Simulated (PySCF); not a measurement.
Input

```
{"job": {"kind": "uv", "xc": "wB97X-D", "basis": "def2-SVPD", "ip": false, "nstates": 15}, "charge": 0, "multiplicity": 1}
Ti     0.062607    -0.002147    -1.213808
C     -1.240881    -0.089307     0.714229
C     -0.495280     1.113821     0.771160
C      0.874110     0.774586     0.836213
C      0.976283    -0.641538     0.846311
C     -0.328984    -1.173384     0.779429
H     -2.320414    -0.168816     0.590477
H     -0.901364     2.120688     0.702643
H      1.709656     1.473348     0.820594
H      1.903563    -1.211782     0.841541
H     -0.588487    -2.228226     0.718178
Cl     2.120261    -0.004170    -1.994974
Cl    -0.892687     1.720831    -2.188191
Cl    -0.897822    -1.727734    -2.180581
```

Run with:

```sh
OMP_NUM_THREADS=1 python probes_run.py task.json out
```

Geometry: PBE0-D3(BJ)/def2-SVP.

Level of theory: wB97X-D/def2-SVPD, SCF density, gas phase in PySCF.

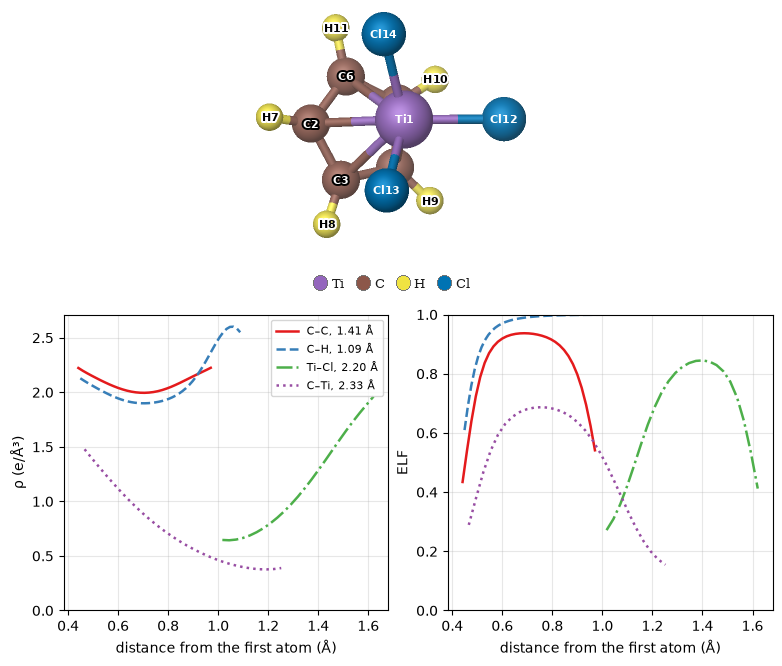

C5H5Cl3Ti (SMILES [Cl][Ti+]1234([Cl])([Cl])<-[cH]5[cH]->1[cH]->2[cH-]->3[cH]->45). Electron density and ELF along straight lines between neighbouring atoms. The curves leave out the atomic cores. The structure is drawn too.

Q: What can be read from the curves?

A: C–C (1.41 Å): ρ at the midpoint is about 2 e/Å³; the ELF peaks at about 0.95 between the atoms: a covalent bond.
C–H (1.09 Å): ρ at the midpoint is about 2 e/Å³; the ELF climbs to about 1 towards the hydrogen, as it does in any bond to H (a covalent bond by its length).
Ti–Cl (2.20 Å): ρ at the midpoint is about 0.67 e/Å³; the ELF peaks at about 0.85 in the valence shell of Cl, 0.8 Å from its nucleus, and is about 0.40 at the midpoint.
C–Ti (2.33 Å): ρ at the midpoint is about 0.38 e/Å³; the ELF peaks at about 0.70 in the valence shell of C, 0.8 Å from its nucleus, and is about 0.25 at the midpoint.

Time and hardware: the TDDFT wB97X-D/def2-SVPD run behind this (14 atoms in its input) took 3.6 min of wall time on one thread of AMD EPYC, with a peak memory of 1.5 GiB. The host was shared with other jobs.
